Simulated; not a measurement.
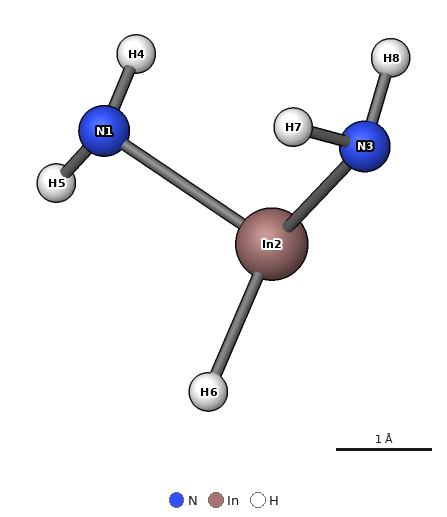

Figure 1. The structure as given in the input (ball-and-stick view, seen at a tilt; atoms are numbered from 1 in the order of the input). Sticks mark near contacts.

InN2H5 (charge −1): single-point calculation

- system: InN2H5, charge −1, multiplicity 2
- method: B3LYP/def2-TZVP, UKS, core potentials def2-TZVP

The geometry was optimised with B3LYP/def2-SVP.

### Input
```yaml
basis:
  gaussian: {orbitals: def2-TZVP}
crystal:
  periodic: [false, false, false]
  atoms:
    - {symbol: N, position_ang: [-0.735838, 0.836515, -1.243730]}
    - {symbol: In, position_ang: [-0.331211, 0.372733, 0.877028]}
    - {symbol: "N", position_ang: [0.925495, -1.427542, 0.944113]}
    - {symbol: H, position_ang: [-1.451831, 0.177421, -1.574368]}
    - {symbol: H, position_ang: [-1.230909, 1.737879, -1.259613]}
    - {symbol: H, position_ang: [0.732780, 1.735804, 1.484512]}
    - {symbol: H, position_ang: [1.692864, -1.248745, 0.281995]}
    - {symbol: H, position_ang: [0.398749, -2.184066, 0.490063]}
total_charge: -1
magnetization: {spin_polarized: true, initial_magnetization: 1}
hamiltonian: {xc: {name: B3LYP}}
```

Run as:
```bash
dft run input.yaml --threads 1 --pin off --max-ram 3480MiB --events-out events.jsonl --progress --plain --runs-dir runs
```

### What the program printed
```
Functional definition: B3LYP
  name "B3LYP"
  parameter a0 = 0.2
  parameter ax = 0.72
  parameter ac = 0.81
  exchange = (1 - a0 - ax)*slater_x + ax*b88_x + a0*exact_x
  correlation = (1 - ac)*vwn_rpa_c + ac*lyp_c
995 factors; their error is unknown
mean field evaluation 1: about -8232.0548 eV, gradient 4.1e1 eV
mean field evaluation 2: about -8207.1097 eV, gradient 8.0e1 eV
mean field evaluation 4: about -8238.8738 eV, gradient 4.1e0 eV
mean field evaluation 8: about -8238.9406 eV, gradient 1.1e-1 eV
mean field evaluation 16: about -8238.9750 eV, gradient 3.7e-4 eV
mean field -8238.97504835 eV, -302.7767484491 hartree, gradient 1.3e-5 eV, S^2 0.752785; 0 other end points of the search recorded, 0 dependent functions left out
reference -8238.97533918 eV, -302.7767591368 hartree; 21, 20 occupied and 121, 122 virtual orbitals, 995 factors
Total energy: -8238.97533918 eV, -302.7767591368 hartree
```

### Key numbers

- outcome: converged
- total energy: −302.776759 hartree
- basis functions: 142
- ⟨S²⟩: 0.753
- SCF solution under orbital rotations: stable
- hardware: 1 thread of Arm Neoverse V2, 24 GiB of memory available, shared host
- wall time: 5.7 s
- peak memory: 0.31 GiB
